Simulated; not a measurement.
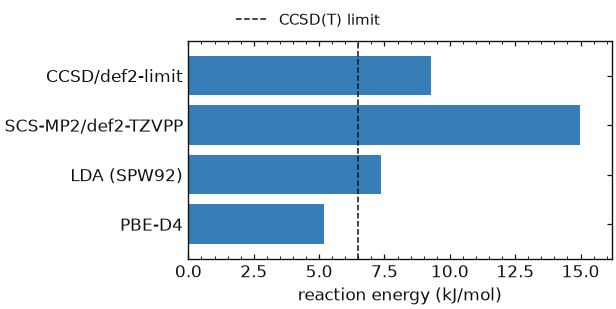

Electronic reaction energy of CH₄F₂Ge ([CH3][GeH]([F])[F]) + H₂Se ([SeH2]) → CH₅FGeSe ([CH3][GeH]([F])[SeH]) + HF (F) (SMILES in brackets) at several levels (functionals in def2-TZVPP unless a basis is named), isolated molecules at PBE0-D4 triple-zeta geometries, minima by their frequencies, no zero-point or thermal terms. The line is frozen-core CCSD(T) at the basis limit (MP2 extrapolated from triple and quadruple zeta, plus CCSD(T) less MP2 in a smaller set). The distance of SCS-MP2/def2-TZVPP to the limit includes basis error. The limit lies 5.9 kJ/mol from CCSD(T)/def2-TZVPP, so the line itself is uncertain by a part of that.

What do zero-point energy and temperature add?

Answer. Zero-point change 4.6 kJ/mol; at 298.15 K and 1 bar the CCSD(T) limit plus thermal terms gives an enthalpy of reaction of 13.2 and a free energy of 15.9 kJ/mol (harmonic PBE0-D4 modes, ideal gas).

Give the values.

Answer.
| level | kJ/mol | less CCSD(T) limit |
| --- | --- | --- |
| CCSD/def2-limit | 9.3 | 2.8 |
| SCS-MP2/def2-TZVPP | 15.0 | 8.5 |
| LDA (SPW92) | 7.4 | 0.9 |
| PBE-D4 | 5.2 | −1.3 |
| CCSD(T) limit | 6.5 | 0.0 |

Note: no scalar relativity up to krypton; outer-core shells are correlated without core-valence functions, which makes the correlated values less sure.
